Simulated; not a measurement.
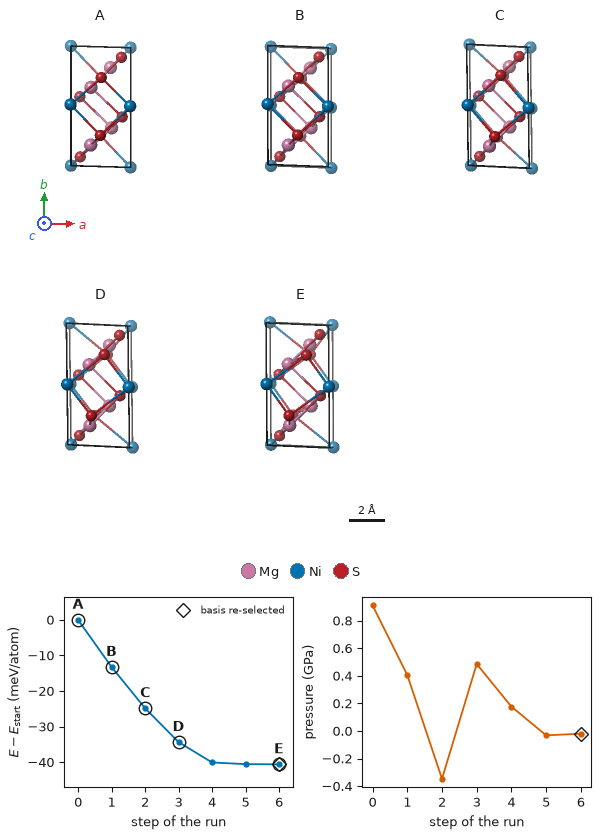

Frames of a relaxation of crystalline Mg$_{2}$NiS$_{3}$ (a generated structure, set up in P1) (coarse preliminary run), marked on the history of the run. A ball-and-stick model of the cell of the calculation, seen along the c axis.

All numbers below come from DFT PBE, scalar-relativistic, plane waves, PAW. Settings: plane-wave cutoff 420 eV; k-point mesh 6 × 4 × 6; occupations gaussian; smearing width 0.2 eV; no spin polarisation; cell and atoms relaxed; force threshold 0.025 eV/Å; at most 60 steps.

> Describe the path.

An S atom moves most relative to the cell: 0.52 Å roughly along +a. By element the largest moves are S 0.52 Å, Ni 0.10 Å, Mg 0.09 Å. The drawn cell changes as follows: a 3.552 → 3.733 Å (+5.1 %), b 7.203 → 7.352 Å (+2.1 %), c 8.009 → 7.797 Å (−2.6 %), α 103.9° → 103.7°, β 101.4° → 103.8°, γ 88.9° → 90.0°; the volume changes by +3.4 %. Among the contacts that change: Ni–S 2.484 → 3.025 Å, Ni–S 2.559 → 3.024 Å, Ni–S 2.599 → 2.269 Å, Ni–S 2.565 → 2.269 Å. Among the angles between lasting bonds that change: Mg–S–Mg 178.8° → 153.5°, Mg–S–Mg 176.5° → 153.5°, Ni–S–Ni 90.3° → 108.2°. The space group (tolerance 0.01 Å) goes from P1 (No. 1) to C2/c (No. 15). After 5 accepted moves (6 points after the start) the energy has fallen by 40.6 meV per atom. The largest force component goes from 0.82 to 0.02 eV/Å. Pressure: 0.91 GPa at the start and −0.02 GPa at the end. The SCF was repeated once at an unchanged geometry on a basis and grid sized afresh for the cell, which shifted the energy by 0.1 meV per atom at most. Cost: 6.8 min on 1 thread of Intel(R) Xeon(R) 6975P-C (Granite Rapids) (shared host), peak memory 0.97 GiB. From step 0 to 1: a Mg atom moves most (0.07 Å), volume +0.3 %, energy −13.3 meV per atom. From step 1 to 2: S atoms move most (0.20 Å), volume +1.2 %, energy −11.6 meV per atom. From step 2 to 3: an S atom moves most (0.21 Å), volume +0.3 %, energy −9.5 meV per atom. From step 3 to 6: an S atom moves most (0.13 Å), volume +1.6 %, energy −6.3 meV per atom.
